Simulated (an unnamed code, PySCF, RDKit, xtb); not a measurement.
# BCBrO: from the formula to a structure, part 2 of 2

Given the formula BCBrO and nothing else, which arrangement of the atoms is the most stable in the gas at 298.15 K, and what are its properties?

xtb, the unnamed code and PySCF; isolated molecules. Earlier steps stand in the parts before.

## (12) Density, orbitals and dipole (PBE0/def2-TZVPD)

input.yaml

```yaml
crystal:
  periodic: [false, false, false]
  atoms:
    - {symbol: C, position_ang: [0.000000, 0.000000, -0.860936]}
    - {symbol: B, position_ang: [0.000000, 0.000000, 0.526734]}
    - {symbol: Br, position_ang: [0.000000, 0.000000, 2.370775]}
    - {symbol: O, position_ang: [0.000000, 0.000000, -2.036574]}
basis:
  gaussian:
    orbitals: def2-TZVPD
magnetization:
  spin_polarized: true
  initial_magnetization: 2
hamiltonian:
  xc: pbe0
output:
  forces: true
  orbitals: {seedname: orbitals}
```

Started as:

```console
$ dft run input.yaml --threads 1 --pin off --max-ram 2610MiB --events-out events.jsonl --progress --plain --runs-dir runs
```

Output (excerpt; [...] marks lines left out):

```text
Warning: RAYON_NUM_THREADS=1 ignored (pool sized by the plan → 1); use --threads N
Functional definition: PBE0
  name "PBE0"
[...]
995 factors; their error is unknown
[...]
mean field -73794.12995351 eV, -2711.8842563336 hartree, gradient 3.7e-5 eV, S^2 2.010978; 0 other end points of the search recorded, 0 dependent functions left out
[...]
reference -73794.12999361 eV, -2711.8842578072 hartree; 28, 26 occupied and 143, 145 virtual orbitals, 995 factors
Total energy: -73794.12999361 eV, -2711.8842578072 hartree
Atom 0 at     0.000000     0.000000    -0.860936 Å, force     0.000000    -0.000000    -0.679463 eV/Å
Atom 1 at     0.000000     0.000000     0.526734 Å, force    -0.000000     0.000000     0.352436 eV/Å
Atom 2 at     0.000000     0.000000     2.370775 Å, force     0.000000    -0.000000    -0.270731 eV/Å
Atom 3 at     0.000000     0.000000    -2.036574 Å, force     0.000000    -0.000000     0.597758 eV/Å
Dipole moment:    -0.000000     0.000000     0.357776 e Å
```

It took 21 s on 1 thread of Intel Xeon at 2.50GHz (Skylake/Cascade Lake), shared host.

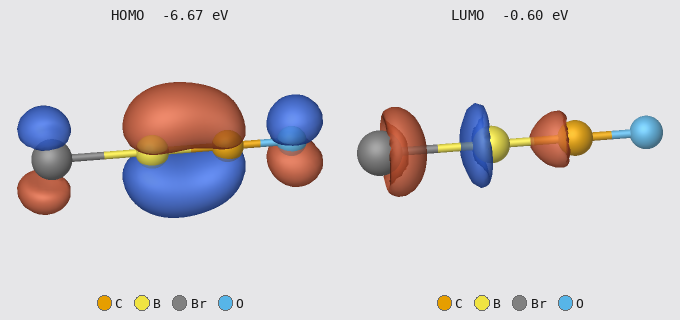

Frontier orbitals of this run (spin up), surfaces at ±0.2 Å^-3/2.

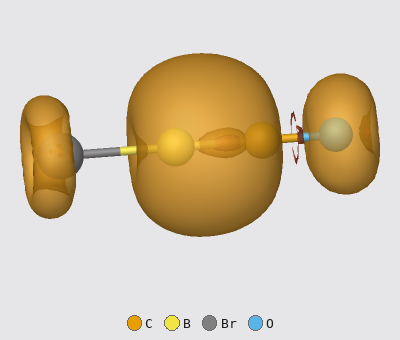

Spin density, surfaces at ±0.03 e/Å³.

## (13) Frequencies after a tight-binding relaxation (GFN2-xTB)

start.xyz

```xyz
4
c830a
C      0.000000     0.000000    -0.860936
B      0.000000     0.000000     0.526734
Br     0.000000     0.000000     2.370775
O      0.000000     0.000000    -2.036574
```

Started as:

```console
$ xtb start.xyz --gfn 2 --ohess tight --uhf 2
```

Output (excerpt; [...] marks lines left out):

```text
* xtb version 6.7.1
[...]
          :  # basis functions                  22          :
[...]
          :  # electrons                        20          :
[...]
          :  Hamiltonian                  GFN2-xTB          :
[...]
          :  net charge                          0          :
          :  unpaired electrons                  2          :
[...]
   *** convergence criteria satisfied after 15 iterations ***
[...]
   *** GEOMETRY OPTIMIZATION CONVERGED AFTER 4 ITERATIONS ***
[...]
   *** convergence criteria satisfied after 3 iterations ***
[...]
         ::                     SUMMARY                     ::
         :::::::::::::::::::::::::::::::::::::::::::::::::::::
         :: total energy             -11.441435498163 Eh    ::
         :: gradient norm              0.000306383745 Eh/a0 ::
         :: HOMO-LUMO gap              5.019568594368 eV    ::
         ::.................................................::
         :: SCC energy               -11.545276473391 Eh    ::
         :: -> isotropic ES            0.036719613128 Eh    ::
         :: -> anisotropic ES          0.002473283908 Eh    ::
         :: -> anisotropic XC         -0.005796281750 Eh    ::
         :: -> dispersion             -0.002065302548 Eh    ::
         :: repulsion energy           0.103840975228 Eh    ::
         :: add. restraining           0.000000000000 Eh    ::
         :: total charge              -0.000000000000 e     ::
         :::::::::::::::::::::::::::::::::::::::::::::::::::::
[...]
        11        1.0000           -0.3541451              -9.6368 (HOMO)
        12                         -0.1696794              -4.6172 (LUMO)
[...]
     #   Z          covCN         q      C6AA      α(0)
     1   6 C        1.765     0.108    28.579     8.644
     2   5 B        1.758     0.221    37.538    12.910
     3  35 Br       0.852    -0.090   187.294    22.065
     4   8 O        0.856    -0.239    18.714     5.800
[...]
molecular dipole:
                 x           y           z       tot (Debye)
 q only:        0.000       0.000       0.570
   full:        0.000       0.000       0.140       0.356
molecular quadrupole (traceless):
[...]
          | TOTAL ENERGY              -11.441435498162 Eh   |
          | TOTAL ENTHALPY            -11.424660028331 Eh   |
          | TOTAL FREE ENERGY         -11.457325071069 Eh   |
          | GRADIENT NORM               0.000306342878 Eh/α |
[...]
```

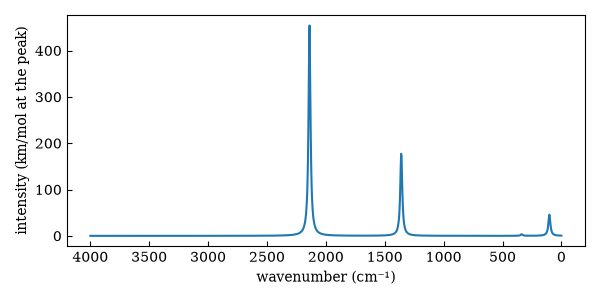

Harmonic infrared spectrum, unscaled, lines broadened by 10 cm⁻¹.

## (14) Electronic excitations (TD-CAM-B3LYP/def2-SVPD)

input.py

```python
# O=C=BBr
from pyscf import gto, dft, tdscf

mol = gto.M(
    atom='''
C        0.000000       0.000000      -0.860936
B        0.000000       0.000000       0.526734
Br       0.000000       0.000000       2.370775
O        0.000000       0.000000      -2.036574
''',
    spin=2,
    basis='def2-svpd',
    verbose=3,
    max_memory=1860,
)

ks = dft.UKS(mol, xc='cam-b3lyp')
ks = ks.density_fit(auxbasis='def2-universal-jkfit')
ks.max_cycle = 100
ks.grids.level = 2
ks.kernel()
if not ks.converged:
    ks = ks.newton().run(ks.mo_coeff, ks.mo_occ)

energy = ks.e_tot
print('Final energy', energy)

td = ks.TDA()
td.nstates = 5
td.kernel()
td.analyze()
roots = td.e * 27.211386
osc = td.oscillator_strength()
print('state   eV      nm      f')
for i, (w, f) in enumerate(zip(roots, osc), 1):
    print('%3d %9.4f %8.1f %9.5f' % (i, w, 1239.842 / w, f))
```

Started as:

```console
$ OMP_NUM_THREADS=1 python input.py
```

Output:

```text
WARN: HOMO -0.180608553595775 >= LUMO -0.180608553595782

converged SCF energy = -2711.94105310888  <S^2> = 2.0113879  2S+1 = 3.0075824
Final energy -2711.9410531088834
Excitation energies (eV)
[4.83745317 4.83745317 5.21986443 5.2198666  5.37571319]

** Excitation energies and oscillator strengths **
state   eV      nm      f
  1    4.8375    256.3   0.00700
  2    4.8375    256.3   0.00700
  3    5.2199    237.5   0.00000
  4    5.2199    237.5   0.00000
  5    5.3757    230.6   0.00000
```

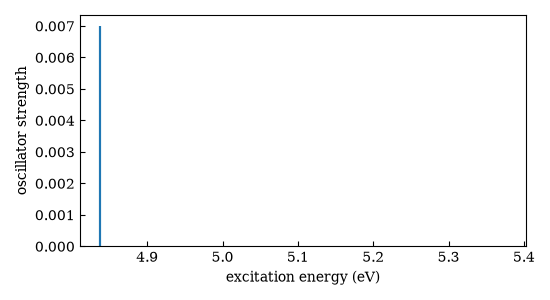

Vertical excitations as sticks.

The roots found:

| excited state | energy (eV) | strength |
| --- | --- | --- |
| 1 | 4.837 | 0.0070 |
| 2 | 4.837 | 0.0070 |
| 3 | 5.220 | 0.0000 |
| 4 | 5.220 | 0.0000 |
| 5 | 5.376 | 0.0000 |

## (15) The cation at the same geometry (PBE0/def2-TZVPD)

input.yaml

```yaml
crystal:
  periodic: [false, false, false]
  atoms:
    - symbol: C
      position_ang: [0.000000, 0.000000, -0.860936]
    - symbol: B
      position_ang: [0.000000, 0.000000, 0.526734]
    - symbol: Br
      position_ang: [0.000000, 0.000000, 2.370775]
    - symbol: O
      position_ang: [0.000000, 0.000000, -2.036574]
basis:
  gaussian:
    orbitals: def2-TZVPD
total_charge: 1
magnetization:
  spin_polarized: true
  initial_magnetization: 1
hamiltonian:
  xc: pbe0
```

Started as:

```console
$ dft run input.yaml --threads 1 --pin off --max-ram 2610MiB --events-out events.jsonl --progress --plain --runs-dir runs
```

Output:

```text
Warning: RAYON_NUM_THREADS=1 ignored (pool sized by the plan → 1); use --threads N
[... 2 set-up lines as earlier in the session ...]
  parameter a = 0.25
  parameter kappa = 0.804
  parameter beta = 0.06672455060314922
  exchange = (1 - a)*pbe_x(kappa = kappa, mu = beta*pi^2/3) + a*exact_x
  correlation = pbe_c(beta = beta)
995 factors; their error is unknown
mean field evaluation 1: about -73763.1244 eV, gradient 6.6e1 eV
mean field evaluation 2: about -73399.3749 eV, gradient 1.8e2 eV
mean field evaluation 4: about -73770.9383 eV, gradient 5.6e1 eV
mean field evaluation 8: about -73784.8625 eV, gradient 3.4e-1 eV
mean field evaluation 16: about -73785.1899 eV, gradient 5.6e-3 eV
mean field -73785.18985328 eV, -2711.5557137102 hartree, gradient 1.7e-5 eV, S^2 0.755474; 0 other end points of the search recorded, 0 dependent functions left out
reference -73785.18988416 eV, -2711.5557148447 hartree; 27, 26 occupied and 144, 145 virtual orbitals, 995 factors
Total energy: -73785.18988416 eV, -2711.5557148447 hartree
```

It took 21 s on 1 thread of Intel Xeon at 2.50GHz (Skylake/Cascade Lake), shared host.

Difference from the parent: 8.94 eV. Only this spin of the product was run; a higher spin can lie lower.

## (16) The anion at the same geometry (PBE0/def2-TZVPD)

input.yaml

```yaml
crystal:
  periodic: [false, false, false]
  atoms:
    - {symbol: C, position_ang: [0.000000, 0.000000, -0.860936]}
    - {symbol: B, position_ang: [0.000000, 0.000000, 0.526734]}
    - {symbol: Br, position_ang: [0.000000, 0.000000, 2.370775]}
    - {symbol: O, position_ang: [0.000000, 0.000000, -2.036574]}
basis:
  gaussian:
    orbitals: def2-TZVPD
total_charge: -1
magnetization:
  spin_polarized: true
  initial_magnetization: 1
hamiltonian:
  xc: pbe0
scf:
  lower_state_search: off
```

Started as:

```console
$ dft run input.yaml --threads 1 --pin off --max-ram 2610MiB --events-out events.jsonl --progress --plain --runs-dir runs
```

Output (excerpt; [...] marks lines left out):

```text
Warning: RAYON_NUM_THREADS=1 ignored (pool sized by the plan → 1); use --threads N
[... 2 set-up lines as earlier in the session ...]
[...]
995 factors; their error is unknown
[...]
mean field -73795.18435366 eV, -2711.9230048244 hartree, gradient 4.4e-6 eV, S^2 0.754635; 0 other end points of the search recorded, 0 dependent functions left out
reference -73795.18439434 eV, -2711.9230063196 hartree; 28, 27 occupied and 143, 144 virtual orbitals, 995 factors
Total energy: -73795.18439434 eV, -2711.9230063196 hartree
Checks for a lower state left out: stability, starts, cluster_reference, orbital_swaps, neighbouring_geometries, increment
```

Wall time 16 s (1 thread of Intel Xeon at 2.50GHz (Skylake/Cascade Lake), shared host).

Parent less the species with the added electron: 1.05 eV.

## (17) The singlet at the same geometry (PBE0/def2-TZVPD)

Changes to input.yaml since step 16:

```diff
@@ -10,9 +10,3 @@
     orbitals: def2-TZVPD
-total_charge: -1
-magnetization:
-  spin_polarized: true
-  initial_magnetization: 1
 hamiltonian:
   xc: pbe0
-scf:
-  lower_state_search: off
```

Started as:

```console
$ dft run input.yaml --threads 1 --pin off --max-ram 2610MiB --events-out events.jsonl --progress --plain --runs-dir runs
```

Output (excerpt; [...] marks lines left out):

```text
Warning: RAYON_NUM_THREADS=1 ignored (pool sized by the plan → 1); use --threads N
[... 7 set-up lines as earlier in the session ...]
995 factors; their error is unknown
mean field evaluation 1: about -73787.1043 eV, gradient 4.8e1 eV
mean field evaluation 2: about -73772.5852 eV, gradient 9.2e1 eV
mean field evaluation 4: about -73792.5982 eV, gradient 1.1e1 eV
mean field evaluation 8: about -73792.8555 eV, gradient 2.0e-1 eV
mean field evaluation 16: about -73793.1797 eV, gradient 3.2e-5 eV
mean field -73793.17972583 eV, -2711.8493361105 hartree, gradient 3.3e-5 eV, S^2 0.000000; 0 other end points of the search recorded, 0 dependent functions left out
reference -73793.17976488 eV, -2711.8493375456 hartree; 27, 27 occupied and 144, 144 virtual orbitals, 995 factors
Total energy: -73793.17976488 eV, -2711.8493375456 hartree
```

It took 10 s on 1 thread of Intel Xeon at 2.50GHz (Skylake/Cascade Lake), shared host.

It lies 0.95 eV above the triplet.

## (18) Stability of the SCF solution (PBE0/def2-SVP)

input.py

```python
# O=C=BBr
from pyscf import gto, dft

molecule = gto.Mole()
molecule.atom = '''
C    0.000000   0.000000  -0.860936
B    0.000000   0.000000   0.526734
Br   0.000000   0.000000   2.370775
O    0.000000   0.000000  -2.036574
'''
molecule.basis = 'def2-svp'
molecule.spin = 2
molecule.verbose = 3
molecule.max_memory = 1860
molecule.build()

mf = dft.UKS(molecule)
mf.xc = 'pbe0'
mf = mf.density_fit(auxbasis='def2-universal-jkfit')
mf.max_cycle = 100
mf.grids.level = 3
mf.kernel()
if not mf.converged:
    mf = mf.newton().run(mf.mo_coeff, mf.mo_occ)

etot = mf.e_tot
print(f'total energy: {etot:.8f} hartree')
mo_i, mo_e, stable_i, stable_e = mf.stability(internal=True, external=True, return_status=True)
print('stable: internal', stable_i, 'external', stable_e)
```

Started as:

```console
$ OMP_NUM_THREADS=1 python input.py
```

Output:

```text
WARN: HOMO -0.198807114014521 >= LUMO -0.198807114014527

converged SCF energy = -2711.41471249302  <S^2> = 2.010384  2S+1 = 3.0069147
total energy: -2711.41471249 hartree
<class 'pyscf.df.df_jk.DFUKS'> wavefunction is stable in the internal stability analysis
<class 'pyscf.df.df_jk.DFUKS'> wavefunction is stable in the real -> complex stability analysis
<class 'pyscf.df.df_jk.DFUKS'> wavefunction has an UHF/UKS -> GHF/GKS instability
stable: internal True external False
```

The stability test raises a flag; for an open shell a flag towards a general spinor solution can be the free rotation of the spin.

## (19) Outcome

The summary covers parts 1 to 2.

| quantity | value |
| --- | --- |
| lowest structure found | O=C=BBr, triplet, C∞v |
| next finalist | O=[B-]=[C+]Br, triplet, 7.2 kcal/mol higher in G |
| share at equilibrium, among the finalists | 100.0 % |
| funnel | 17 starts, 10 minima at GFN2-xTB, 7 screening runs, 3 relaxed, 3 ranked |
| harmonic wavenumbers, lowest and highest (B3LYP-D3(BJ)/6-311G**) | 94 and 2084 cm⁻¹ |
| rotational constants, same geometry | 0.05074 cm⁻¹ |
| dipole moment (PBE0/def2-TZVPD) | 1.72 D |
| HOMO energy (highest over α and β) (PBE0/def2-TZVPD) | -6.67 eV |
| LUMO energy (lowest over α and β) (PBE0/def2-TZVPD) | -3.05 eV |
| lowest excitation (TD-CAM-B3LYP/def2-SVPD) | 4.84 eV (f = 0.007) |
| vertical ionisation energy (to the doublet cation) | 8.94 eV |
| vertical electron affinity | 1.05 eV |
| vertical singlet less triplet | +0.95 eV |

What this shows: The search ends on `O=C=BBr`. Among the finalists first place is clear (7.2 kcal/mol); structures outside the list aren't covered. r2SCAN-D4/def2-SVP, B3LYP-D3(BJ)/6-311G**, HF/def2-TZVPP and MP2/def2-TZVPP already put its bonding pattern lowest among the structures in one piece. The closed-shell singlet of the same pattern is poorly described by one determinant, so the gap to it is too large. The stability test raises a flag; for an open shell a flag towards a general spinor solution can be the free rotation of the spin. The search is not exhaustive (a finite list of starts, one conformer a finalist), so a lower isomer can't be ruled out.
